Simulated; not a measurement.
# Where S sits on Ta(100)

S atoms on one face of a Ta(100) slab of five planes, one for every four atoms of the outermost plane. The atoms were relaxed with PBE. Deeper planes are drawn paler.

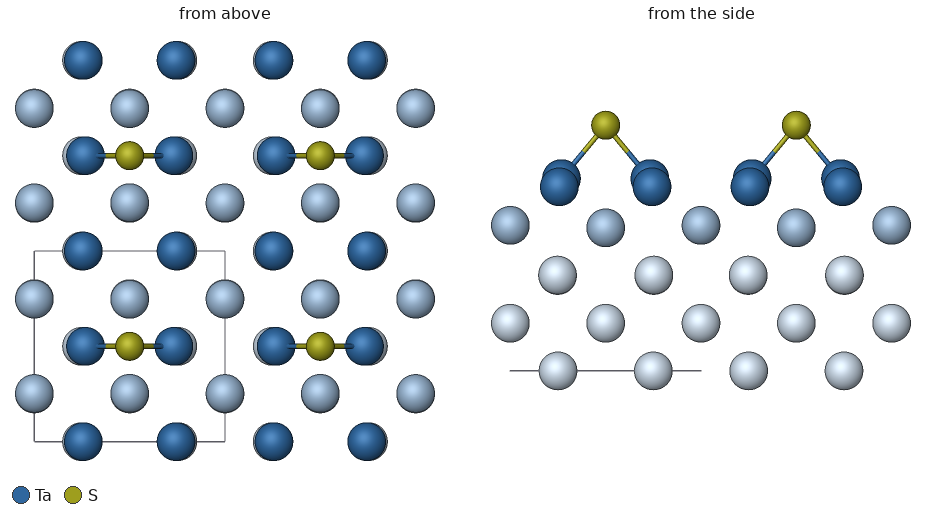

Each S sits on a bridge between two atoms, 2.00 Å above the outermost plane of Ta, with S–Ta distances of 2.41 Å. Whether another site would be lower in energy isn't told by this run.

Measured cost: 7.6 min on 4 threads of Arm Neoverse V1, shared host (relaxation of atoms and DOS, PBE, Ta20S, 21 atoms, k-mesh 5×5×1, cutoff 420 eV).
